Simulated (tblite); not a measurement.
**C5H6S2: molecular dynamics (part 1 of 2)**

System: C5H6S2 (2-methylthiophene-3-thiol), SMILES Cc1sccc1S.
Method: GFN2-xTB Langevin dynamics, gas phase (tblite 0.8.0).

Some settings of this run were made unusual or wrong on purpose.

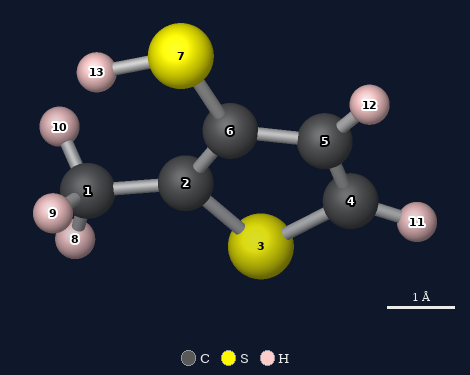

*The structure as given in the input (ball-and-stick view, seen at a tilt; atoms are numbered from 1 in the order of the input).*

Bond lengths as drawn: C–C 1.35 to 1.49 Å, C–H 1.07 to 1.09 Å, C–S 1.72 to 1.77 Å and H–S 1.33 Å.

### The input
```
{"job": {"dt": 1.5, "steps": 8000, "equilibration": 400, "friction": 0.005, "h_mass": 4.0, "temperature": 350, "xc": "GFN2-xTB", "basis": "xTB", "kind": "md"}, "charge": 0, "multiplicity": 1}
C     -1.884920    -0.353937     0.114600
C     -0.395764    -0.368965     0.101246
S      0.475512    -1.819549     0.490944
C      1.988626    -1.036252     0.256307
C      1.838998     0.260361    -0.099440
C      0.474767     0.641337    -0.187668
S      0.029662     2.289114    -0.637424
H     -2.260904    -1.335663     0.389778
H     -2.261613     0.372491     0.837106
H     -2.281564    -0.098595    -0.869756
H      2.895359    -1.588996     0.397783
H      2.649499     0.937974    -0.296754
H     -1.285211     2.102625    -0.567633
```

The first line tells a small driver script what to run in tblite; the rest is the geometry in Å.

Run on 1 CPU thread, shared host.

Launch command:
```bash
OMP_NUM_THREADS=1 python <driver script> task.json out
```

### Output
```
t/fs     T/K   E - E0/eV
     0.0    389.2     0.0000
   525.0    326.9     0.3975
  1050.0    246.5     0.5041
  1575.0    372.8     0.6690
  2100.0    268.3     0.5135
  2625.0    517.7     0.3826
  3150.0    276.7     0.6739
  3675.0    434.3     0.3716
  4200.0    507.2     0.4598
  4725.0    410.7     0.4529
  5250.0    386.7     0.5544
  5775.0    318.5     0.4398
  6300.0    498.6     0.4153
  6825.0    438.7     0.3084
  7350.0    373.8     0.5499
  7875.0    397.3     0.4941
  8400.0    297.0     0.4351
  8925.0    336.9     0.3623
  9450.0    270.4     0.3068
  9975.0    416.1     0.3815
 10500.0    370.2     0.5014
 11025.0    294.4     0.5069
 11550.0    553.3     0.6882
 12075.0    295.3     0.5696
 12600.0    350.9     0.8187
```

### Trajectory as extended XYZ (Å, eV, eV/Å), 25 frames, from step=0 to step=8400
```
13
Properties=species:S:1:pos:R:3:forces:R:3 step=0 time_fs=0.0 energy=-550.66017 temperature=389.2
C    -1.8849   -0.3539    0.1146   -0.0010   0.0010   0.0010
C    -0.3958   -0.3690    0.1012   -0.0010   0.0010   0.0000
S     0.4755   -1.8195    0.4909    0.0010   0.0000   0.0000
C     1.9886   -1.0363    0.2563    0.0000   0.0010   0.0000
C     1.8390    0.2604   -0.0994   -0.0010   0.0000   0.0000
C     0.4748    0.6413   -0.1877   -0.0010  -0.0010  -0.0020
S     0.0297    2.2891   -0.6374   -0.0010   0.0000   0.0010
H    -2.2609   -1.3357    0.3898    0.0010  -0.0020   0.0010
H    -2.2616    0.3725    0.8371    0.0020   0.0000  -0.0020
H    -2.2816   -0.0986   -0.8698    0.0020   0.0020   0.0000
H     2.8954   -1.5890    0.3978   -0.0020  -0.0010   0.0000
H     2.6495    0.9380   -0.2968   -0.0010   0.0000   0.0010
H    -1.2852    2.1026   -0.5676    0.0000   0.0000   0.0000
13
Properties=species:S:1:pos:R:3:forces:R:3 step=350 time_fs=525.0 energy=-550.26271 temperature=326.9
C    -1.2163   -0.7922    1.7439   -0.1800  -0.8520  -1.4390
C    -0.0215   -0.8516    0.8676   -0.7560   1.4840  -0.6150
S     1.0314   -2.1442    0.9433    1.2810  -1.6180   0.2820
C     1.9551   -1.6059   -0.3962    0.0750   0.2930  -0.7790
C     1.4544   -0.4602   -0.9118   -1.6920   0.7380   0.3450
C     0.2633   -0.0164   -0.1792    1.4400   0.0210  -0.6890
S    -0.5442    1.5400   -0.6067    1.4260  -0.5700  -0.3190
H    -0.9542   -0.5081    2.7288   -0.1000   0.2660   0.8850
H    -1.8668   -0.1017    1.2251   -0.5520   0.3100   0.5870
H    -1.6874   -1.7865    1.6941    0.0250   0.3330   0.4780
H     2.7474   -2.1874   -0.8378   -0.0560   0.0110   0.3910
H     1.7134    0.0681   -1.8237    0.3200  -0.2900   0.4030
H    -1.6431    1.1620   -0.0701   -1.2300  -0.1280   0.4700
13
Properties=species:S:1:pos:R:3:forces:R:3 step=700 time_fs=1050.0 energy=-550.15605 temperature=246.5
C    -0.4678    0.3453    1.8409    1.1370  -1.0490   1.1930
C    -0.0228   -0.7270    0.8608   -0.3400   1.3030   1.2120
S     1.3795   -1.6601    1.1335    0.7890  -0.4510   0.1070
C     1.3168   -2.3530   -0.4685   -1.0910   1.2930   1.6420
C     0.2254   -1.8999   -1.1182    0.4080  -1.2390  -2.0810
C    -0.4998   -0.9811   -0.3622   -1.4290   0.5560  -0.9700
S    -1.9788   -0.2121   -0.9191   -0.8410   0.4070   0.4340
H     0.0936    0.0409    2.7614   -0.6910   0.4230  -0.2640
H    -0.0472    1.3158    1.5849   -0.2700   0.0320  -0.3300
H    -1.5413    0.4472    2.1068    0.7270  -0.3300  -0.5190
H     1.9394   -3.1515   -0.6204    1.2580  -1.2530  -0.6960
H     0.0499   -2.2554   -2.1732   -0.2190   0.6790   1.3600
H    -2.5024    0.1516    0.3305    0.5640  -0.3720  -1.0900
13
Properties=species:S:1:pos:R:3:forces:R:3 step=1050 time_fs=1575.0 energy=-549.99118 temperature=372.8
C    -0.0128    0.2000    0.9167    0.2650   2.9750   1.1290
C     0.1892   -1.0054    0.1985   -1.9020  -2.9050  -1.4920
S     1.6761   -1.6382   -0.3742    0.8280  -0.0120  -0.2850
C     0.9854   -3.0209   -1.1547   -0.9880  -0.2930  -0.0060
C    -0.3880   -3.0191   -0.9304    1.8090   1.3670  -0.3450
C    -0.8446   -1.8386   -0.2605    1.7240  -0.5720   0.6500
S    -2.4910   -1.8135    0.2883   -0.6760   1.7000   0.2530
H     0.1315    0.1896    1.9918    0.8400  -0.5880   0.3880
H     0.6755    0.9603    0.4992   -0.3590  -0.0080   0.3460
H    -1.0308    0.6167    0.9551   -0.0150  -0.2410  -1.0100
H     1.6443   -3.7255   -1.7389   -1.0610   1.0040   1.0040
H    -1.1003   -3.6705   -1.3385   -0.4220  -0.8990  -0.3610
H    -2.5417   -0.4028    0.5481   -0.0430  -1.5290  -0.2700
13
Properties=species:S:1:pos:R:3:forces:R:3 step=1400 time_fs=2100.0 energy=-550.14672 temperature=268.3
C    -0.4018    0.4966    0.6018    0.9380   2.8980  -1.6250
C     0.0835   -0.8471    0.4112   -0.1750  -1.4530  -0.0100
S     1.0810   -1.5085   -0.8618   -0.4470  -0.3060   0.2720
C     0.7492   -3.1424   -0.3096    1.0050   0.2370  -0.5570
C    -0.0550   -3.1780    0.7618    0.4650   1.6480   0.4660
C    -0.3584   -1.8523    1.2034   -0.8370  -0.4820   0.0620
S    -1.3551   -1.5466    2.6301   -0.4080   0.1340   0.3280
H    -0.1512    1.0593   -0.3591   -0.3950  -0.3060   1.1120
H    -1.4823    0.6376    0.7821    0.5010  -0.3960  -0.1470
H     0.1678    1.0002    1.4016   -0.3210  -0.0420  -0.1330
H     1.3508   -3.9348   -0.7337   -0.4540   0.1540  -0.1030
H    -0.3429   -3.9854    1.3525   -0.3040  -1.2130   0.3930
H    -1.8220   -0.2669    2.4161    0.4330  -0.8720  -0.0560
13
Properties=species:S:1:pos:R:3:forces:R:3 step=1750 time_fs=2625.0 energy=-550.27753 temperature=517.7
C    -1.0621    0.7079   -0.1102   -0.8020  -0.0110   0.2810
C    -0.0473   -0.3192    0.1933    0.8700  -1.4590   1.4100
S     1.4266   -0.3837   -0.6643    1.6420  -0.5670  -0.7020
C     2.0711   -1.8408    0.1475   -0.8160   1.0600   0.0570
C     1.1819   -2.2333    1.0876   -1.1480   1.5920  -0.0530
C     0.0462   -1.3223    1.1440   -0.7110  -0.7390  -0.1440
S    -1.3096   -1.6983    2.2706    0.6070  -0.1670  -0.3540
H    -0.6493    1.3935   -0.8546   -0.3730  -0.2730  -0.0770
H    -1.9994    0.1869   -0.4444    0.7560   0.6470   0.0090
H    -1.3436    1.3276    0.7651    0.2160  -0.4070  -0.2360
H     3.0745   -2.1754   -0.0321   -0.2270   0.0140  -0.2540
H     1.2033   -3.0329    1.7998    0.3240  -0.1610  -0.1150
H    -1.5994   -0.4295    2.3916   -0.3390   0.4690   0.1790
13
Properties=species:S:1:pos:R:3:forces:R:3 step=2100 time_fs=3150.0 energy=-549.98623 temperature=276.7
C    -0.9556    1.3983    0.7511    1.2750  -2.2240  -0.1950
C    -0.2543    0.0321    1.1165   -1.8980   2.3930  -0.4220
S     1.1110   -0.4320    0.2237    0.2860   1.3750  -1.1520
C     1.3370   -1.7839    1.1638    0.6110  -1.6840   0.2950
C     0.3397   -1.9718    2.0790    0.8680  -0.7690   1.4040
C    -0.6389   -0.8945    2.0404    1.3930  -1.0800  -0.0280
S    -2.0752   -0.8617    3.0577   -0.3640   0.2190  -0.4500
H    -1.9916    1.3188    0.8761   -1.5200  -0.1610   0.7550
H    -0.5617    2.2170    1.3053    0.3330   0.3700   0.5180
H    -0.8678    1.6092   -0.2986    0.6320  -0.0160  -0.5200
H     2.2090   -2.3901    0.8392   -0.9400   0.2520   0.8290
H     0.5341   -2.7773    2.8967   -1.0890   1.4840  -1.5540
H    -2.9210   -0.4354    2.0673    0.4130  -0.1590   0.5210
13
Properties=species:S:1:pos:R:3:forces:R:3 step=2450 time_fs=3675.0 energy=-550.28862 temperature=434.3
C    -1.1324    0.6661    1.3074   -0.4400  -1.0060  -1.1390
C    -0.5531   -0.6433    1.7059    0.6890  -1.3810   0.4560
S     0.8893   -1.3029    0.9417    0.1730   1.3350  -0.7450
C     0.9239   -2.7298    1.8607    0.5500   0.2120   0.0100
C    -0.1210   -2.7448    2.7179   -0.2280  -0.9310  -0.0390
C    -0.9899   -1.6186    2.5798    0.9500   0.4570  -0.6320
S    -2.3616   -1.4893    3.6002   -1.3630   0.0100   0.9870
H    -0.6780    1.5252    1.8033   -0.1660  -0.2350  -0.2030
H    -1.0349    0.6839    0.2010    0.2850   0.6130   0.5760
H    -2.2159    0.5991    1.4525    0.1210   0.4200   0.4070
H     1.8260   -3.3328    1.7200   -0.8730   0.0460   0.2740
H    -0.3100   -3.6390    3.3111   -0.1900   0.6280   0.0980
H    -3.1855   -0.6622    2.9125    0.4930  -0.1690  -0.0480
13
Properties=species:S:1:pos:R:3:forces:R:3 step=2800 time_fs=4200.0 energy=-550.20037 temperature=507.2
C     0.2038    1.2507    0.7437    2.5860   0.2260  -0.3710
C     0.2243   -0.1007    1.2989   -1.0630  -2.1310   1.4480
S     1.6124   -1.2178    1.0768   -2.1600   0.1280   1.2020
C     0.7614   -2.3827    2.1130    1.2410  -0.5280  -1.1400
C    -0.4359   -1.9922    2.5569   -0.6370   0.5500   0.2880
C    -0.7845   -0.6884    2.1147    1.6460   0.6690  -1.4480
S    -2.4142   -0.0267    2.3414    0.9400   1.0260  -0.3760
H     0.1010    1.9680    1.5219   -0.5520   0.7170   0.6310
H     1.2212    1.4915    0.3193   -0.8340  -0.3640   0.1580
H    -0.4894    1.3710   -0.0391   -0.9840   0.2170  -0.7880
H     1.1241   -3.3985    2.1146    0.2740   0.2690   0.3190
H    -1.0474   -2.5600    3.2504    0.0980   0.0690  -0.3710
H    -2.0284    1.1949    1.8049   -0.5550  -0.8480   0.4470
13
Properties=species:S:1:pos:R:3:forces:R:3 step=3150 time_fs=4725.0 energy=-550.20730 temperature=410.7
C     1.4772   -0.4263   -0.4865   -1.0250  -2.9170   0.5090
C     0.7948   -1.3216    0.5414    0.9560   1.0230  -0.8310
S     1.4669   -2.8558    0.8681    0.5980  -0.5310   0.0220
C     0.2675   -3.2041    2.0291   -0.5990   0.1340   0.1880
C    -0.6145   -2.1873    2.1916   -1.2250   0.0330   0.0580
C    -0.3182   -1.1216    1.2633   -0.9050  -0.4310   1.5360
S    -1.5057    0.1568    1.2833   -0.1900   0.6910  -0.1900
H     2.3339   -0.9752   -0.8519    0.0660   0.0890  -0.3300
H     0.7195   -0.2925   -1.2107   -0.4220   0.3120  -1.3080
H     1.7591    0.4829   -0.1154    0.7380   2.2080   1.1100
H     0.2611   -4.1842    2.4292   -0.0060  -0.3590   0.4790
H    -1.5649   -2.1531    2.8526    1.9340  -0.2030  -1.1660
H    -0.7619    1.1550    0.8054    0.0790  -0.0490  -0.0760
13
Properties=species:S:1:pos:R:3:forces:R:3 step=3500 time_fs=5250.0 energy=-550.10578 temperature=386.7
C     1.6783   -0.1557    0.3864   -0.9800  -0.1520   1.4980
C     1.3337   -0.4756    1.8706    0.3450   1.1420  -1.1310
S     1.5676   -2.0491    2.4535    1.2980  -1.6220  -2.2490
C     1.1623   -1.6775    3.9937   -0.5920   1.1760   1.9110
C     0.7506   -0.3831    4.1424   -0.1830   0.4380   0.1520
C     0.9174    0.3456    2.9021   -0.1610  -1.9050   0.0960
S     0.3415    1.9400    2.7404   -0.2000   1.9840  -0.5990
H     2.4463   -0.8509    0.0198   -0.3000   0.5270   0.2020
H     0.7564   -0.2731   -0.2018    0.3120  -0.1130   0.0380
H     1.9501    0.9026    0.3184    0.3230  -0.3620  -0.0860
H     1.3895   -2.3816    4.7519   -0.3910  -0.4100   0.4650
H     0.2804   -0.0173    5.0875    0.8000  -0.0530  -1.1640
H     0.8892    2.3674    1.5287   -0.2700  -0.6520   0.8680
13
Properties=species:S:1:pos:R:3:forces:R:3 step=3850 time_fs=5775.0 energy=-550.22041 temperature=318.5
C     1.5126   -0.8126    0.9825   -0.7740  -0.1630   0.5070
C     1.6602   -0.9651    2.4557    0.7720  -1.0240   1.0850
S     1.8295   -2.5028    3.3231   -0.4560  -1.4130  -1.6210
C     1.7275   -1.8487    4.8730   -0.3980  -0.0490   1.2130
C     1.7443   -0.5066    4.7797   -0.3140   0.5960   0.7090
C     1.6914   -0.0477    3.4555    0.1330   1.4600  -0.5610
S     1.6561    1.7008    3.1663   -0.1230   0.0850  -0.1600
H     2.0964   -0.0251    0.5554    0.3370   0.7030   0.0570
H     1.7136   -1.6682    0.3761    0.3990  -0.9340   0.1750
H     0.4521   -0.6322    0.8305   -0.2770   0.3960  -0.2730
H     1.4846   -2.3929    5.8040    0.6990   0.0940  -1.0630
H     1.7168    0.1463    5.6374   -0.0340   0.0920  -0.1490
H     1.2930    1.5753    1.8891    0.0370   0.1580   0.0810
13
Properties=species:S:1:pos:R:3:forces:R:3 step=4200 time_fs=6300.0 energy=-550.24489 temperature=498.6
C     1.7921   -2.1780    0.9419   -1.5390   0.2810   1.7560
C     1.8174   -1.9580    2.4413   -0.4790  -0.7980  -1.2550
S     1.3655   -3.0935    3.6456   -0.3140  -0.1780   0.4860
C     1.4939   -1.8945    4.8772    0.3890   1.0960   1.2370
C     1.9215   -0.6743    4.4298   -0.2390  -0.3140  -1.9590
C     2.0451   -0.7464    2.9597    0.6380   0.8270   2.2550
S     2.7618    0.4456    1.9027   -0.1310   0.2250  -0.6970
H     2.6413   -1.7404    0.5451    1.7330   0.8050  -0.8920
H     1.7651   -3.2011    0.6887   -0.2500  -1.0520  -0.2550
H     0.9243   -1.6254    0.5548    0.1100  -0.3770  -0.0710
H     1.3197   -2.0789    5.9555    0.0540  -0.2700  -1.1230
H     2.0753    0.2750    4.9606   -0.1460  -0.9120  -0.1450
H     3.0057    1.3093    2.8334    0.1740   0.6650   0.6640
```

The tblite run behind this (13 atoms in its input) took 41 s of wall time on one thread of Arm Neoverse V2, with a peak memory of 0.38 GiB. The machine was shared with other jobs.
